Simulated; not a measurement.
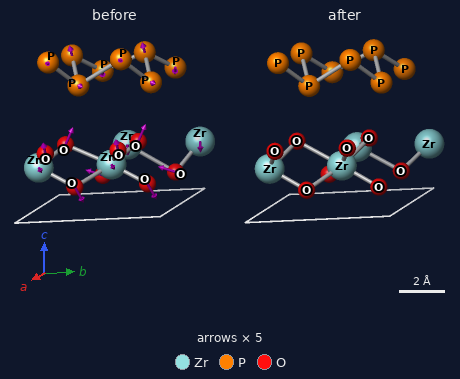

The structure of a free-standing layer of ZrP$_{2}$O$_{2}$ (a generated structure, set up in P1) (coarse preliminary run) before (left) and after (right) a relaxation, at one scale. The purple arrows give the displacements (the part carried along by the change of the cell is left out), 5 times their true length.

Style: ball-and-stick. Shown: the 1 × 2 repeat of the cell, outlined in the plane, without the vacuum, slightly off an axis.

Theory: DFT PBE+D3(BJ), scalar-relativistic, plane waves, PAW.

Input
```yaml
crystal:
  lattice:
    - [6.5297175362, -0.0665339474, 0.0]
    - [-1.661238975, 2.9224885639, 0.0]
    - [0.0, 0.0, 35.691784]
  atoms:
    - { symbol: Zr, position: [0.0176763003, -0.0505220995, 0.2297043786] }
    - { symbol: Zr, position: [0.5325473303, 0.0443520379, 0.2225433643] }
    - { symbol: P, position: [0.324047684, 0.3737653702, 0.3588694635] }
    - { symbol: P, position: [0.8391855328, 0.35952623, 0.3684469236] }
    - { symbol: P, position: [0.1702908869, 0.7026144001, 0.3319442697] }
    - { symbol: P, position: [0.6560629904, 0.6638560205, 0.3308085547] }
    - { symbol: O, position: [0.3270170038, 0.2870606472, 0.2438083966] }
    - { symbol: O, position: [0.7814596406, 0.2848675887, 0.248932377] }
    - { symbol: O, position: [0.1514142814, 0.6923975506, 0.19619344] }
    - { symbol: O, position: [0.7002983495, 0.6420822544, 0.2012541841] }
  periodic: [true, true, false]
basis:
  ecutwfc: 420
kpoints:
  mp_grid: { grid: [6, 6, 1] }
hamiltonian:
  xc: pbe
  dispersion: d3bj
scf:
  occupations: { method: gaussian, width: 0.1 }
  lower_state_search: "off"
output:
  forces: true
  stress: true
  eigenvalues: true
relax:
  adjacent_minimum: "off"
  f_tol: 0.025
  max_steps: 60
  cell: { stress_2d_tol: 0.08 }
```

Launched with:
```bash
dft run input.yaml --threads 1 --pin off --max-ram 2560MiB --backend cpu --events-out ev --progress --plain --runs-dir out
```

Question: What changed between the two?

Answer: The run was cut off at its time limit before the relaxation converged, so the last structure is only a point on the way. After 1 geometry step the energy has fallen by 318 meV per atom. The largest force component goes from 8.2 to 2.7 eV/Å. The atom that moves furthest relative to the cell and the layer's centre is O10 (0.19 Å at 34° to the normal (−c side)). Largest moves by element: O 0.19 Å, P 0.11 Å, Zr 0.10 Å. In the plane the drawn cell goes a 6.530 → 6.523 Å (−0.1 %), b 6.723 → 6.683 Å (−0.6 %). Among the contacts that change: Zr1–O9 2.497 → 2.273 Å, Zr2–O8 1.691 → 1.855 Å, P3–P5 2.066 → 2.221 Å, Zr1–O7 1.821 → 1.956 Å. Among the angles between lasting bonds that change: Zr1–O7–Zr2 113.3° → 103.5°, Zr1–O8–Zr2 110.1° → 100.8°, P3–P5–P3 104.7° → 96.3°.

The PBE+D3(BJ) cell relaxation behind this (10 atoms in its input) was stopped at its time limit after 4.7 min of wall time on one thread of Arm Neoverse V2, with a peak memory of 0.91 GiB. The host was shared, so the time is rough. The program was a development build.
